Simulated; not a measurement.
Run report: Pb, single-point calculation

The run: single-point calculation of Pb (Fm-3m, 1 atom in the cell). Method and program: DFT, PBE, PAW with the program's default frozen-core files, scalar-relativistic, no spin polarisation.

Its volume is 0.91 times that of the source entry. It belongs to a series of runs on one base structure; here: volume scaled by 0.907, to set the pressure.

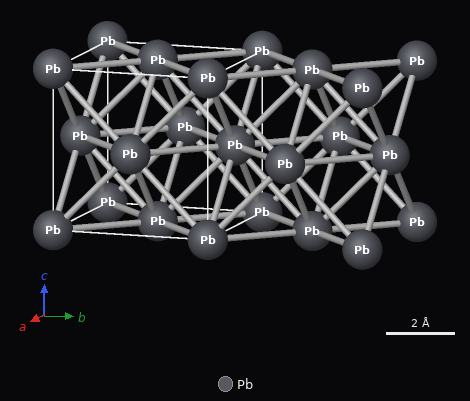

*The structure as given in the input (ball-and-stick view of the cell 4 times as large as that of the calculation, set on its symmetry axes, repeated 1 × 2 × 1, seen slightly off an axis). An atom can appear more than once, as a periodic image.*

## Results in brief

```tsv
quantity	value
outcome	converged
space group (tolerance 0.01 Å)	Fm-3m (225)
electrons treated	14
free energy	−11906.3844 eV
Fermi energy	11.676 eV
pressure	4.91 GPa
largest force (length of the vector)	under 0.001 eV/Å
hardware	1 thread of Arm Neoverse V2, 24 GiB of memory available, shared host
wall time	1.6 s
peak memory	0.3 GiB
```

## Remarks

Spin–orbit coupling is left out, which matters for Pb.

## Input file
```yaml
crystal:
  lattice:
    - [0.0, 2.4395794005, 2.4395794005]
    - [2.4395794005, 0.0, 2.4395794005]
    - [2.4395794005, 2.4395794005, 0.0]
  atoms:
    - { symbol: Pb, position: [0.0, 0.0, 0.0] }
kpoints:
  mp_grid: { grid: [14, 14, 14] }
scf:
  occupations: { method: fermi_dirac, width: 0.1 }
hamiltonian:
  xc: pbe
  pseudopotentials: { kind: paw }
output:
  forces: true
  stress: true
  eigenvalues: true
```

Launch command:
```bash
dft run input.yaml --threads 1 --pin off --max-ram 3584MiB --backend cpu --events-out ev --progress --plain --runs-dir out
```

## What the program printed
```
Engine: dft, aarch64-unknown-linux-gnu
Pseudopotentials: kind: paw
Pseudopotential: Pb, paw, valence charge 14, recommended cutoff 420 eV (normal), Pb.paw
Functional definition: PBE
  parameter kappa = 0.804
  parameter beta = 0.06672455060314922
  exchange = pbe_x(kappa = kappa, mu = beta*pi^2/3)
  correlation = pbe_c(beta = beta)
Crystal: 1 atoms, lattice volume = 29.039 Å³
Basis set: ecut = 420 eV, 537 PW (Γ), exchange–correlation on 48×48×48 points (8 copies of the dense FFT grid, shifted against one another)
Bands: 11, of which v1, the nominal top of the filled ones, is band 7 counted from 1 (6 counted from 0)
Symmetry: 48 space group operations
Space group: Fm-3m (ITA 225), of the structure as read, at distance tolerance 3.1e-5 Å
k-points: 104 of 2744
Non-local potential: Pb, projectors of the file, l = 0: 2, l = 1: 2, l = 2: 2, l = 3: 2
PAW form: soft (Blöchl's): semilocal exchange-correlation on the pseudo side does not see the compensation charge
PAW one-centre angular grid: Pb, 590 points (default); XC on 64 Gauss nodes
Initial density: superposition of atomic densities (neutral atoms: chi_scale 0, normalization atom), corrected by the library's trained network
Initial wavefunctions: pseudopotential atomic-orbital guess
Functional: x = pbe(κ = 0.804, μ = 0.2195149727645171), c = pbe(β = 0.06672455060314922)
SCF iter   1: F=—  HF=-11906.384815 eV  |F-HF|=—  |Δ(HF+E_count)|=         —  Δρ=5.73e-4  dr2=7.62e-5  ethr=1.77e-3  ⟨swp⟩=5.7  Hψ=7600  notcnv=0
preconditioner: auto → none  [metal: Δε(μ)=0.082 eV  Ē_g=20.159 eV  σ=0.100 eV  W_gap=0.20  n_scr=8 (ndim 8)  ℏωp=25.8 eV  f_vac=0.000  D(μ)=0.46/eV (n_scr^D=0)  sad-step TF]
SCF iter   2: F=—  HF=-11906.384426 eV  |F-HF|=—  |Δ(HF+E_count)|=   3.89e-4  Δρ=5.43e-4  dr2=4.48e-5  ethr=5.44e-7  ⟨swp⟩=2.3  Hψ=2763  notcnv=0
SCF iter   3: F=—  HF=-11906.384431 eV  |F-HF|=—  |Δ(HF+E_count)|=   5.01e-6  Δρ=1.40e-4  dr2=3.48e-6  ethr=3.20e-7  ⟨swp⟩=2.0  Hψ=1853  notcnv=0
SCF iter   4: F=—  HF=-11906.384432 eV  |F-HF|=—  |Δ(HF+E_count)|=   1.60e-6  Δρ=4.02e-5  dr2=4.00e-7  ethr=2.48e-8  ⟨swp⟩=1.0  Hψ=1133  notcnv=0
iter 5 did not close the SCF: its close was put off for the readings that it lacked (scf_convergence_deferred on its scf_iter line)
SCF iter   5: F=-11906.384432 eV  HF=-11906.384432 eV  |F-HF|=6.93e-8  |Δ(HF+E_count)|=   1.52e-7  Δρ=1.28e-5  dr2=6.23e-8  ethr=2.86e-9  ⟨swp⟩=1.7  Hψ=1218  notcnv=0
SCF iter   6: F=-11906.384432 eV  HF=-11906.384432 eV  |F-HF|=4.51e-9  |Δ(HF+E_count)|=   2.88e-8  Δρ=3.67e-6  dr2=3.61e-9  ethr=4.45e-10  ⟨swp⟩=3.9  Hψ=5604  notcnv=0
SCF 1 converged in 6 iterations: F = -11906.384432 eV  dr2 = 3.61e-9
  greatest PAW one-centre occupation: 0.978 electrons in one spin orbital (limit 2), on the Pb atom at site 0 (counted from 0), in its partial waves of l = 2
SCF converged after 6 iterations
Free energy (F): -11906.384432 eV
Harris-Foulkes:  -11906.384432 eV  (|F-HF|=4.51e-9)
Internal energy: -11906.369203 eV  (E = F + TS)
E sigma→0 (E₀):  -11906.376818 eV
Entropy (-TS):   -0.015230 eV (-15.230 meV/atom)
Fermi energy:    11.676373 eV
--- Per-component energies (eV) ---
  E_band       = -28.076128
  E_kinetic    = 289.818085
  E_local      = -986.233317  (includes V_loc(G=0)·N_el)
  E_nonlocal   = 349.584619
  E_hartree    = 393.329071
  E_xc         = -221.217273
  E_vxc        = -133.091162  (∫ρ·V_xc dr)
  E_paw        = -10405.602578  (= ΣΔE_a)
  E_vpaw       = -334.810164  (= ΣTr[D̂ρ^β])
  E_aug_tail   = 0.000045  (compensation charges beyond the density's cutoff)
  E_ewald      = -1326.047856
  E_smearing   = -0.015230  (= −TS)
  E_closure    = 0.000000  (closes the sum)
  Σ components = -11906.384432   (vs F -11906.384432, Δ=0.00e0)
--- Forces (eV/Å), atoms counted from 1 ---
  atom   1  Pb    -0.00000000    -0.00000000    -0.00000000
  max |Σ_I F_I| component: 4.44e-31 eV/Å
--- Stress (GPa, compression-positive) ---
        4.910711       0.000000      -0.000000
        0.000000       4.910711       0.000000
        0.000000      -0.000000       4.910711
  P = ⅓ Tr σ = 4.9107 GPa (49.107 kbar)
--- Band table (eV; the first three rows and the last of 104) ---
  k-point 0: bands = ["-5.4912", "-5.4912", "-5.4912", "-5.3314", "-5.3314", "-0.4265", "19.3899", "19.3899", "19.3899", "21.3966", "23.5246"]
  k-point 1: bands = ["-5.4916", "-5.4828", "-5.4828", "-5.3321", "-5.3321", "-0.3237", "18.1452", "19.2600", "19.2600", "21.2066", "23.9995"]
  k-point 2: bands = ["-5.4938", "-5.4637", "-5.4637", "-5.3294", "-5.3294", "-0.0144", "15.8861", "18.9297", "18.9297", "20.9880", "24.5828"]
  k-point 103: bands = ["-5.4881", "-5.4846", "-5.3653", "-5.2734", "-5.1405", "5.0970", "9.6624", "10.7180", "11.9169", "22.1693", "22.9146"]
```
